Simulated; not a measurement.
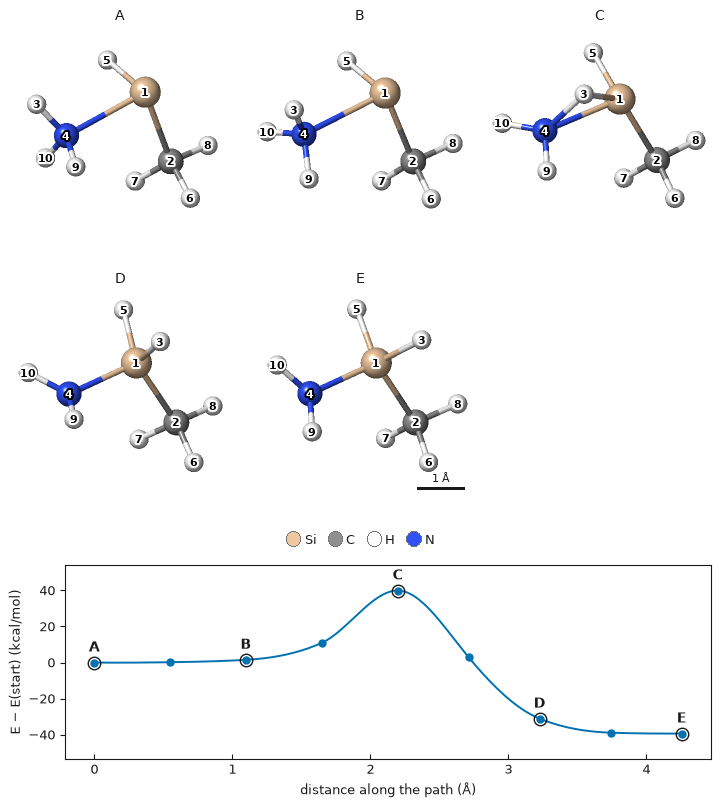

NEB run on CH$_{7}$NSi. Images are numbered from 0 (start) to 8 (end). Frames A to E are images 0, 2, 4, 6, 8. The picture is a ball-and-stick view, seen from a free direction.

Computed with RKS BHLYP-D4/def2-SVP. Run with 7 movable images; climbing image.

Q: Describe the mechanism and the energy profile.

A: A hydrogen atom shifts from one atom to another. Breaking: H3–N4 (1.01 → 1.36 at the top → 2.71 Å). Forming: Si1–H3 (2.56 → 1.62 at the top → 1.50 Å). The highest point, image 4, lies 39.9 kcal/mol above the start and 79.3 kcal/mol above the end; the end is at −39.4 kcal/mol relative to the start. The band converged in 14 iterations. The largest component of the band force went from 5.2 to 0.014 eV/Å. The climbing image converged on the top of the path. The largest force component is 0.19 eV/Å at the start and 0.21 eV/Å at the end; unless such forces sit on atoms held in place, that end is no minimum, and the barrier measured from it can be far off.

The run took roughly 3 core-minutes on a shared host.
